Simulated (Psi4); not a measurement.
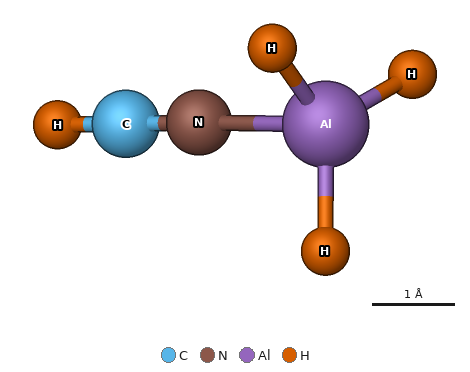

Figure 1. The structure as given in the input (ball-and-stick view, seen at a tilt). Sticks mark near contacts.

# Single-point calculation, with input and output: CH4AlN (charge +1)

CH4AlN, charge +1, multiplicity 2, computed with BP86/def2-TZVP, UKS (Psi4 1.11).

The run did not end well. The geometry is that of the parent species in another charge or spin state. The geometry comes from this level: GFN2-xTB.

### Input (input.inp)
```
memory 1.6 GB

molecule mol {
  1 2
  C     -0.725960    -1.719500     0.228770
  N     -0.304390    -0.672260     0.076330
  Al     0.484780     1.150880    -0.155310
  H     -1.120610    -2.692910     0.372220
  H     -0.078600     1.420840    -1.589300
  H     -0.233890     1.806040     1.070950
  H      1.978670     0.706910    -0.003660
  units angstrom
  symmetry c1
}

set {
  basis                def2-TZVP
  reference            uks
  puream               true
  scf_type             pk
  dft_radial_points    50
  dft_spherical_points 194
  maxiter              100
  d_convergence        1e-06
  mom_start            5
}

E, wfn = energy("bp86", return_wfn=True)
```

Machine: 1 thread of Intel Xeon (Sapphire Rapids), 16 GiB of memory available, shared host.

Command:
```bash
psi4 input.inp input.out -n 1
```

### The program's output
```
Psi4 1.11 release

   => Loading Basis Set <=

    Name: DEF2-TZVP
    Role: ORBITAL
    Keyword: BASIS

         ---------------------------------------------------------
                                   SCF
                              UKS Reference
                        1 Threads,   1525 MiB Core
         ---------------------------------------------------------

  ==> Geometry <==

    Molecular point group: c1
    Full point group: C1

    Geometry (in Angstrom), charge = 1, multiplicity = 2:

       Center              X                  Y                   Z               Mass
    ------------   -----------------  -----------------  -----------------  -----------------
         C           -0.737466150205    -1.759057315736     0.238019526970    12.000000000000
         N           -0.315896150205    -0.711817315736     0.085579526970    14.003074004430
         AL           0.473273849795     1.111322684264    -0.146060473030    26.981538530000
         H           -1.132116150205    -2.732467315736     0.381469526970     1.007825032230
         H           -0.090106150205     1.381282684264    -1.580050473030     1.007825032230
         H           -0.245396150205     1.766482684264     1.080199526970     1.007825032230
         H            1.967163849795     0.667352684264     0.005589526970     1.007825032230

  Running in c1 symmetry.

  Rotational constants: A =      2.30419  B =      0.15139  C =      0.15138 [cm^-1]
  Rotational constants: A =  69077.79857  B =   4538.51207  C =   4538.16949 [MHz]
  Nuclear repulsion =   83.929207868011247

  Charge       = 1
  Multiplicity = 2
  Electrons    = 29
  Nalpha       = 15
  Nbeta        = 14

  ==> Algorithm <==

  SCF Algorithm Type is PK.
  DIIS enabled.
  MOM enabled.
  Fractional occupation disabled.
  Guess Type is SAD.
  Energy threshold   = 1.00e-06
  Density threshold  = 1.00e-06
  Integral threshold = 1.00e-12

  ==> Primary Basis <==

  Basis Set: DEF2-TZVP
    Blend: DEF2-TZVP
    Number of shells: 51
    Number of basis functions: 123
    Number of Cartesian functions: 138
    Spherical Harmonics?: true
    Max angular momentum: 3

  ==> DFT Potential <==

   => LibXC <=

    Version 7.1.2

   => Composite Functional: BP86 <=

    BP86 GGA Exchange-Correlation Functional

    Deriv               =              1
    GGA                 =           TRUE
    Meta                =          FALSE

    Exchange Hybrid     =          FALSE
    MP2 Hybrid          =          FALSE

   => Exchange Functionals <=

    1.0000     XC_GGA_X_B88

   => Correlation Functionals <=

    1.0000     XC_GGA_C_P86

   => LibXC Density Thresholds  <==

    XC_GGA_C_P86:  1.00E-15
    XC_GGA_X_B88:  1.00E-15

   => Molecular Quadrature <=

    Radial Scheme          =       TREUTLER
    Pruning Scheme         =           NONE
    Nuclear Scheme         =       TREUTLER

    Blocking Scheme        =         OCTREE
    BS radius alpha        =              1
    Pruning alpha          =              1
    Radial Points          =             50
    Spherical Points       =            194
    Total Points           =          66308
    Total Blocks           =            573
    Max Points             =            256
    Max Functions          =            122
    Weights Tolerance      =       1.00E-15

  ==> Integral Setup <==

  Using in-core PK algorithm.
   Calculation information:
      Number of atoms:                   7
      Number of AO shells:              51
      Number of primitives:             91
      Number of atomic orbitals:       138
      Number of basis functions:       123

      Integral cutoff                 1.00e-12
      Number of threads:                 1

  Performing in-core PK
  Using 58163502 doubles for integral storage.
  We computed 787726 shell quartets total.
  Whereas there are 879801 unique shell quartets.

  ==> DiskJK: Disk-Based J/K Matrices <==

    J tasked:                  Yes
    K tasked:                   No
    wK tasked:                  No
    Memory [MiB]:             1029
    Schwarz Cutoff:          1E-12

  Cached 50.1% of DFT collocation blocks in 0.099 [GiB].

  Minimum eigenvalue in the overlap matrix is 2.0319110087E-04.
  Reciprocal condition number of the overlap matrix is 3.4297022605E-05.
    Using symmetric orthogonalization.

  ==> Pre-Iterations <==

  SCF Guess: Superposition of Atomic Densities via on-the-fly atomic UHF (no occupation information).

   -------------------------
    Irrep   Nso     Nmo
   -------------------------
     A        123     123
   -------------------------
    Total     123     123
   -------------------------

  ==> Iterations <==

                        Total Energy        Delta E     RMS |[F,P]|

   @UKS iter SAD:  -337.04174050505827   -3.37042e+02   0.00000e+00
   @UKS iter   1:  -337.13825752612331   -9.65170e-02   5.87425e-03 ADIIS/DIIS
   @UKS iter   2:  -336.30601442213919    8.32243e-01   1.10483e-02 ADIIS/DIIS
   @UKS iter   3:  -337.23681614906297   -9.30802e-01   3.68966e-03 ADIIS/DIIS
   @UKS iter   4:  -337.30030741093674   -6.34913e-02   1.66833e-03 ADIIS/DIIS
   @UKS iter   5:  -337.32128560041320   -2.09782e-02   1.29494e-03 ADIIS/DIIS/MOM
   @UKS iter   6:  -337.33605709419726   -1.47715e-02   8.74118e-04 ADIIS/DIIS/MOM
   @UKS iter   7:  -334.59691051977819    2.73915e+00   8.30096e-03 ADIIS/DIIS/MOM
   @UKS iter   8:  -334.60263884076960   -5.72832e-03   8.18588e-03 ADIIS/DIIS/MOM
   @UKS iter   9:  -334.60355649560853   -9.17655e-04   8.16610e-03 ADIIS/DIIS/MOM
[... 81 lines of further cycles ...]
   @UKS iter  91:  -334.30318271976785   -3.28705e-06   5.07756e-06 DIIS/MOM
   @UKS iter  92:  -334.30318558771091   -2.86794e-06   4.88772e-06 DIIS/MOM
   @UKS iter  93:  -334.30318863134130   -3.04363e-06   5.18040e-06 DIIS/MOM
   @UKS iter  94:  -334.30318613922947    2.49211e-06   5.00599e-06 DIIS/MOM
   @UKS iter  95:  -334.30318184639788    4.29283e-06   4.89770e-06 DIIS/MOM
   @UKS iter  96:  -334.30317323927619    8.60712e-06   4.48290e-06 DIIS/MOM
   @UKS iter  97:  -334.30316788902672    5.35025e-06   4.76236e-06 DIIS/MOM
   @UKS iter  98:  -334.30316722392161    6.65105e-07   6.71982e-06 DIIS/MOM
   @UKS iter  99:  -334.30315511001544    1.21139e-05   1.68520e-05 DIIS/MOM
   @UKS iter 100:  -334.30315596185483   -8.51839e-07   1.57564e-05 DIIS/MOM

PsiException: Could not converge SCF iterations in 100 iterations.

  Failed to converge.

psi4.driver.p4util.exceptions.SCFConvergenceError: Could not converge SCF iterations in 100 iterations.

Printing out the relevant lines from the Psithon --> Python processed input file:
    core.set_global_option("DFT_RADIAL_POINTS", 50)
    core.set_global_option("DFT_SPHERICAL_POINTS", 194)
    core.set_global_option("MAXITER", 100)
    core.set_global_option("D_CONVERGENCE", 1e-06)
    core.set_global_option("MOM_START", 5)
--> E, wfn = energy("bp86", return_wfn=True)

!-------------------------------------------------------!
!                                                       !
!  Could not converge SCF iterations in 100 iterations. !
!                                                       !
!-------------------------------------------------------!

    Psi4 run time: 0:00:40.28
```

### Outcome

| quantity | value |
| --- | --- |
| outcome | not converged |
| wall time | 41 s |
| peak memory | 0.75 GiB |

### What went wrong

The run did not converge: “Could not converge SCF iterations in 100 iterations.” Its last values are not results. The record of the run, not the program, notes: occupations held by overlap or a lasting level shift; may not be the lowest state.
